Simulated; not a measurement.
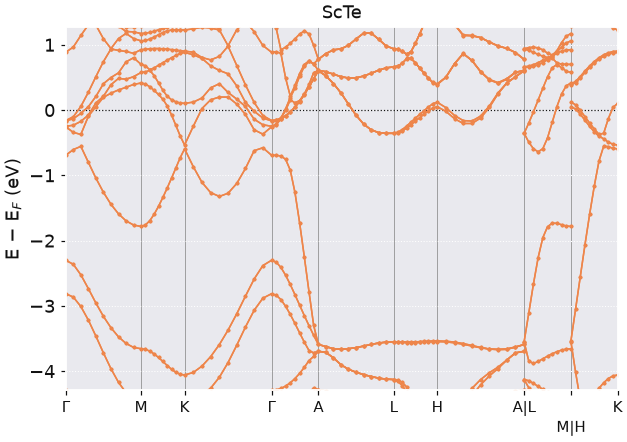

Band structure. Energies are counted from the Fermi level.

What lattice type does the k path imply?

A hexagonal (primitive) lattice: the path Γ–M–K–Γ–A–L–H–A|L–M|H–K runs through the special points of its Brillouin zone.

System: ScTe, space group P6_3/mmc (No. 194), 4 atoms in the cell, antiNiAs type.

Computed with an electronic-structure code: DFT PBE, spin-orbit coupling, plane waves, PAW, 8×8×4 k mesh.

Is there a gap at the Fermi level?

A metal: 8 spinor bands cross the Fermi level along this path (the two partners of a degenerate pair count as two).

On which lines of the path do bands cross the Fermi level?

Bands cross the Fermi level on every line of the path.

Cost: the PBE single point with spin-orbit coupling behind this (4 atoms in its input) took 40 s (wall time) on 8 threads of Arm Neoverse V2, with a peak memory of 1.5 GiB. The host was shared, and the program was a development build.
